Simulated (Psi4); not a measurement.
# C3H9Sb (trimethylantimony) at HF/def2-SVP (core potential)

Aim: the energy change on altering one bond length of C3H9Sb (trimethylantimony) at HF/def2-SVP (core potential), from 2 runs. 

The results are computed with Psi4 1.11.

3 further runs of the same task are left out: 3 set aside as unsound or not needed. Runs told in other sessions of the task aren't counted.

## (1) The system as given

The species is C3H9Sb (13 atoms), meant as a singlet with charge 0. SMILES: `C[Sb](C)C`. The shape is that of a PBE0-D4/def2-TZVP optimisation.

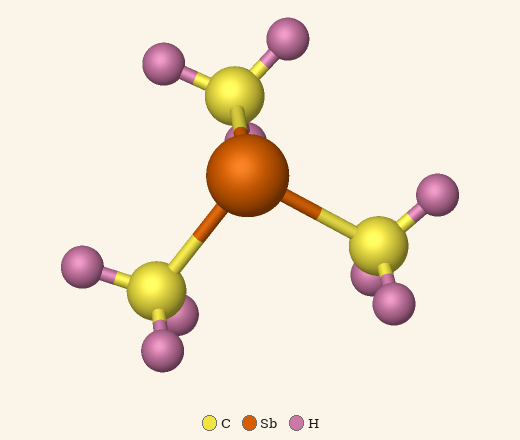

The structure, seen from a chosen angle (carbon yellow, antimony orange, hydrogen pink).

## (2) Energy and forces at HF/def2-SVP (core potential)

Input file c3h9sb.xyz:

```xyz
13
C3H9Sb
C     -0.627060     1.613630    -0.596750
Sb     0.652600    -0.078480    -0.986730
C      1.547960    -0.074710     0.975700
C     -0.846730    -1.547890    -0.491030
H     -0.031480     2.527050    -0.572700
H     -1.133390     1.486100     0.361170
H     -1.370260     1.702910    -1.390050
H      0.772940     0.002250     1.739680
H      2.112440    -0.996110     1.124100
H      2.230910     0.770880     1.066340
H     -0.382820    -2.531060    -0.402650
H     -1.598280    -1.586820    -1.280530
H     -1.326820    -1.287750     0.453470
```

Input file c3h9sb.py:

```python
import psi4

psi4.set_memory('2200 MB')
psi4.set_num_threads(1)
psi4.set_output_file('psi4.out', False)

with open('c3h9sb.xyz') as f:
    atoms = ''.join(f.readlines()[2:])
geom = psi4.geometry('0 1\n' + atoms + 'symmetry c1')

psi4.set_options({
    'puream': True,
    'e_convergence': 1e-09,
    'd_convergence': 1e-08,
    'scf_type': 'pk',
})

e_tot, wfn = psi4.gradient('hf/def2-SVP', return_wfn=True)
print('gradient / Eh bohr^-1')
print(e_tot.np.round(6))
print(f'energy = {wfn.energy():.10f} Eh')
```

Run with:

```console
$ python c3h9sb.py
```

psi4.out:

```text
[...]
    !!!  WARNING: ECP capability is in beta. Please check occupations closely.  !!!
[...]
  Running in c1 symmetry.
[...]
  Nuclear repulsion =  208.560504581022741
[...]
  Multiplicity = 1
[...]
  Nalpha       = 25
  Nbeta        = 25
[...]
    Number of basis functions: 113
[...]
   @RHF iter   1:  -357.77777841564108   -2.45467e+00   5.12016e-03 DIIS/ADIIS
[...]
   @RHF iter  11:  -357.99470207237835   -4.77485e-12   3.17504e-09 DIIS
[...]
    Orbital Energies [Eh]
    ---------------------
    Doubly Occupied:
       1A    -11.222911     2A    -11.222909     3A    -11.222884
       4A     -6.498842     5A     -4.569580     6A     -4.569580
       7A     -4.563348     8A     -1.602154     9A     -1.602153
      10A     -1.595004    11A     -1.595003    12A     -1.591096
      13A     -0.955089    14A     -0.909411    15A     -0.909404
      16A     -0.656289    17A     -0.576641    18A     -0.563447
      19A     -0.563424    20A     -0.546859    21A     -0.546840
      22A     -0.541455    23A     -0.403420    24A     -0.403411
      25A     -0.313754
[...]
  @RHF Final Energy:  -357.99470207237835
   => Energetics <=
    Nuclear Repulsion Energy =            208.5605045810227409
    One-Electron Energy =                -993.6206036926057550
    Two-Electron Energy =                 427.0653970392046404
    Total Energy =                       -357.9947020723783453
[...]
 Multipole Moments:
 ------------------------------------------------------------------------------------
     Multipole            Electronic (a.u.)      Nuclear  (a.u.)        Total (a.u.)
 ------------------------------------------------------------------------------------
 L = 1.  Multiply by 2.5417464519 to convert [e a0] to [Debye]
 Dipole X            :         17.0329340          -17.1751819           -0.1422479
 Dipole Y            :         -2.0482469            2.0652837            0.0170368
 Dipole Z            :        -25.7539638           25.9690968            0.2151329
 Magnitude           :                                                    0.2584703
[...]
  -Total Gradient:
     Atom            X                  Y                   Z
    ------   -----------------  -----------------  -----------------
       1        0.001161076532    -0.002676474455     0.000801157837
       2       -0.002016970400     0.000239846215     0.003054327275
       3       -0.002440528010     0.000110601546    -0.001800054376
       4        0.001519474247     0.002545838407     0.000629466228
       5        0.000975601010    -0.000589208079    -0.000133796301
       6        0.000197157754    -0.000864225023     0.000553772905
       7        0.000365390485    -0.000964093107    -0.000503191575
       8       -0.000996994204     0.000053729269    -0.000308251143
       9       -0.000333632920    -0.000415444311    -0.001014594322
      10       -0.000284430369     0.000395065199    -0.001038668330
      11        0.001047673799     0.000433809972    -0.000166477107
      12        0.000490807791     0.000868026298    -0.000567641268
[...]
```

On the terminal:

```text
gradient / Eh bohr^-1
[[ 1.161e-03 -2.676e-03  8.010e-04]
 [-2.017e-03  2.400e-04  3.054e-03]
 [-2.441e-03  1.110e-04 -1.800e-03]
 [ 1.519e-03  2.546e-03  6.290e-04]
 [ 9.760e-04 -5.890e-04 -1.340e-04]
 [ 1.970e-04 -8.640e-04  5.540e-04]
 [ 3.650e-04 -9.640e-04 -5.030e-04]
 [-9.970e-04  5.400e-05 -3.080e-04]
 [-3.340e-04 -4.150e-04 -1.015e-03]
 [-2.840e-04  3.950e-04 -1.039e-03]
 [ 1.048e-03  4.340e-04 -1.660e-04]
 [ 4.910e-04  8.680e-04 -5.680e-04]
 [ 3.150e-04  8.630e-04  4.940e-04]]
energy = -357.9947020724 Eh
```

Run time: 22 s. Hardware: 1 thread of Intel Xeon Platinum 8259CL at 2.50GHz (Skylake/Cascade Lake), shared host; peak memory 0.5 GiB.

## (3) The distorted shape: the energy at HF/def2-SVP (core potential)

Input file c3h9sb.in:

```
memory 2200 mb

molecule geom {
  0 1
  C     -0.402168     1.834035    -0.671103
  Sb     0.877492     0.141925    -1.061083
  C      1.772852     0.145695     0.901347
  C     -0.846730    -1.547890    -0.491030
  H      0.193412     2.747455    -0.647053
  H     -0.908498     1.706505     0.286817
  H     -1.145368     1.923315    -1.464403
  H      0.997832     0.222655     1.665327
  H      2.337332    -0.775705     1.049747
  H      2.455802     0.991285     0.991987
  H     -0.382820    -2.531060    -0.402650
  H     -1.598280    -1.586820    -1.280530
  H     -1.326820    -1.287750     0.453470
  units angstrom
  symmetry c1
}

set {
  puream        true
  e_convergence 1e-09
  d_convergence 1e-08
  scf_type      pk
}

E, wfn = energy("hf/def2-SVP", return_wfn=True)
oeprop(wfn, "MAYER_INDICES", "DIPOLE", "LOWDIN_CHARGES", title="HF")
```

Run with:

```console
$ psi4 -n 1 c3h9sb.in c3h9sb.out
```

c3h9sb.out:

```text
[...]
    !!!  WARNING: ECP capability is in beta. Please check occupations closely.  !!!
[...]
  Running in c1 symmetry.
[...]
  Nuclear repulsion =  201.123291944105205
[...]
  Multiplicity = 1
[...]
  Nalpha       = 25
  Nbeta        = 25
[...]
    Number of basis functions: 113
[...]
   @RHF iter   1:  -357.75044000346276   -2.72436e+00   5.15516e-03 DIIS/ADIIS
[...]
   @RHF iter  12:  -357.97802572653245   -2.84217e-12   5.20295e-09 DIIS
[...]
    Orbital Energies [Eh]
    ---------------------
    Doubly Occupied:
       1A    -11.230532     2A    -11.227182     3A    -11.227165
       4A     -6.508222     5A     -4.578690     6A     -4.578358
       7A     -4.572586     8A     -1.610205     9A     -1.609590
      10A     -1.603855    11A     -1.603051    12A     -1.599872
      13A     -0.946993    14A     -0.912558    15A     -0.895142
      16A     -0.653510    17A     -0.572519    18A     -0.566335
      19A     -0.555397    20A     -0.549677    21A     -0.540312
      22A     -0.538374    23A     -0.408929    24A     -0.375064
      25A     -0.313372
[...]
  @RHF Final Energy:  -357.97802572653245
   => Energetics <=
    Nuclear Repulsion Energy =            201.1232919441052047
    One-Electron Energy =                -978.6476567814987675
    Two-Electron Energy =                 419.5463391108611404
    Total Energy =                       -357.9780257265324508
[...]
 Multipole Moments:
 ------------------------------------------------------------------------------------
     Multipole            Electronic (a.u.)      Nuclear  (a.u.)        Total (a.u.)
 ------------------------------------------------------------------------------------
 L = 1.  Multiply by 2.5417464519 to convert [e a0] to [Debye]
 Dipole X            :         19.1082373          -19.0766273            0.0316100
 Dipole Y            :          0.0262542            0.2017756            0.2280298
 Dipole Z            :        -26.3965593           26.5977459            0.2011866
 Magnitude           :                                                    0.3057333
[...]
```

Wall time 8.4 s (1 thread of Intel Xeon Platinum 8259CL at 2.50GHz (Skylake/Cascade Lake), shared host); peak memory 0.5 GiB.

## (4) What came out

At HF/def2-SVP (core potential):

| quantity | value |
| --- | --- |
| first shape: total energy | -357.99470 Eh |
| first shape: dipole moment | 0.66 D |
| first shape: HOMO energy | -8.54 eV |
| first shape: LUMO energy | 3.66 eV |
| first shape: HOMO–LUMO gap | 12.20 eV |
| first shape: largest force on an atom | 0.189 eV/Å |
| distorted shape: total energy | -357.97803 Eh |
| distorted shape: dipole moment | 0.78 D |
| distorted shape: HOMO energy | -8.53 eV |
| distorted shape: LUMO energy | 2.95 eV |
| distorted shape: HOMO–LUMO gap | 11.47 eV |
| energy change with the Sb2–C4 bond stretched from 2.157 to 2.481 Å | 0.454 eV |

In words: With the Sb2–C4 bond stretched from 2.157 to 2.481 Å the energy rises by 0.45 eV (43.8 kJ/mol). The first shape isn't relaxed at this level, so the change isn't measured from a minimum.
